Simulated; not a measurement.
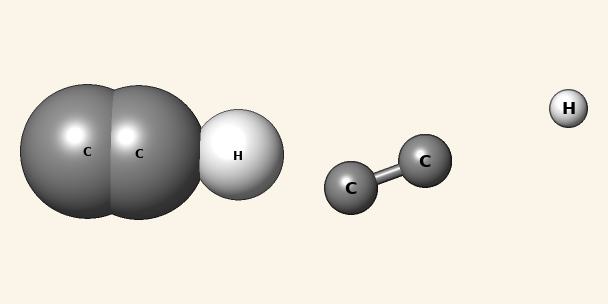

(Drawn from a calculation with the program.)

Two views of one molecule.

The species is neutral and a spin doublet. Geometry: a fixed input geometry, not necessarily a minimum.

Identify the structure.

It has 3 atoms: 2 carbon and 1 hydrogen (C2H). Judged by distances it falls into 2 fragments: C2, H. It is an open-shell species. All atoms lie on one line.
